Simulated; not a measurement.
# Simulated scanning tunnelling microscopy of two layers of 1T-PbClBr

Constant-current images of two layers of 1T-PbClBr, simulated with r²SCAN-D4, 18 × 18 k-points in the plane, at a sample bias of −3 V and +3 V. Heights count from the topmost atom.

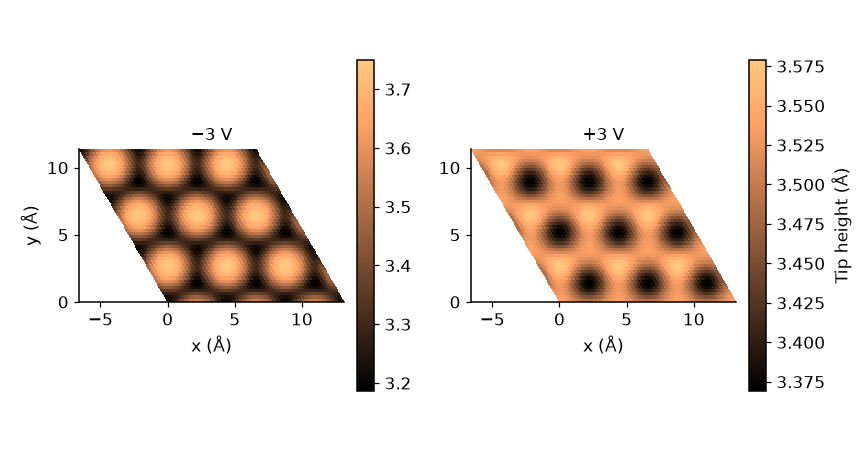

At −3 V, where electrons tunnel out of filled states of the sample, the tip stands highest over a Cl atom of the outermost layer, and its height varies by 0.56 Å. At +3 V, where electrons tunnel into empty states of the sample, the tip stands highest over a Cl atom of the outermost layer, and its height varies by 0.21 Å. Both polarities show the maximum at the same kind of site. The images rest on the density of states at the tip's centre (Tersoff–Hamann), without a real tip's shape or forces. Whether such a sheet can be made isn't tested here.

Cost of the run (SCF and DOS, r2SCAN-D4, PbBrCl, 6 atoms, k-mesh 18×18×1, cutoff 500 eV): 50 s of wall time on 4 threads of Arm Neoverse V2, shared host.
